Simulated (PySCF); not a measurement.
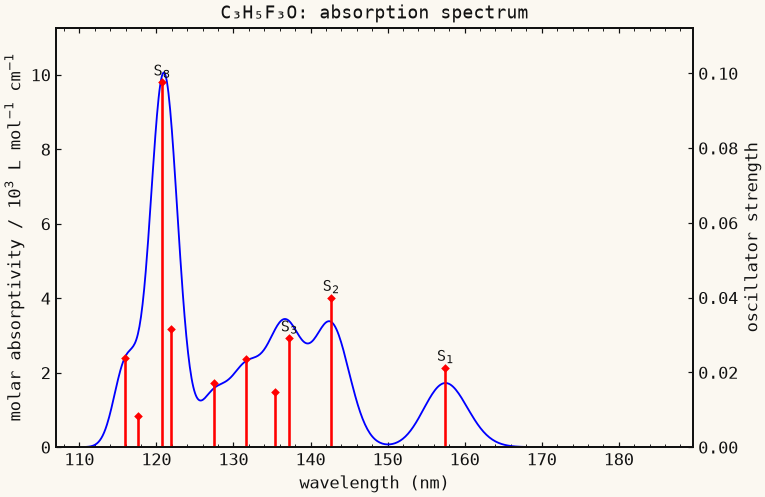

Computed absorption of C₃H₅F₃O (2,2,2-trifluoroethyl methyl ether), SMILES COCC(F)(F)F. Vertical TDDFT excitations, PBE0/def2-TZVP with PySCF 2.14.0, at a PBE0-D3(BJ)/def2-SVP geometry (no frequency check), gas phase. The lowest 10 singlet states are shown; each is broadened by a Gaussian of 1/e half-width 0.20 eV. Sticks give oscillator strengths (right axis).

### Where is the lowest singlet, and is it bright?

S1 lies at 7.87 eV (158 nm) with f = 0.021, mainly HOMO → LUMO (93 %); it is weak.

### List the transitions behind the spectrum.

```csv
state,E (eV),λ (nm),f,main character
S1,7.87,158,0.021,HOMO → LUMO (93 %)
S2,8.69,143,0.040,HOMO → LUMO+1 (84 %)
S3,9.03,137,0.029,HOMO → LUMO+2 (84 %)
S4,9.16,135,0.015,HOMO → LUMO+3 (86 %)
S5,9.42,132,0.024,HOMO−1 → LUMO (91 %)
S6,9.72,127,0.017,HOMO → LUMO+4 (96 %)
S7,10.17,122,0.031,HOMO → LUMO+5 (84 %)
S8,10.27,121,0.098,HOMO−1 → LUMO+1 (72 %)
S9,10.55,118,0.008,HOMO−1 → LUMO+2 (81 %)
S10,10.70,116,0.024,HOMO → LUMO+6 (37 %)
```

Known limits of this run: states above the negative HOMO energy depend on the basis; one conformer of a flexible molecule; core orbitals are frozen in the response; def2-TZVP has no diffuse functions, so states with Rydberg character are missing or too high.

The TDDFT PBE0/def2-TZVP run behind this (12 atoms in its input) took 82 s of wall time on one thread of Arm Neoverse N1, with a peak memory of 0.9 GiB. The host was shared with other jobs.
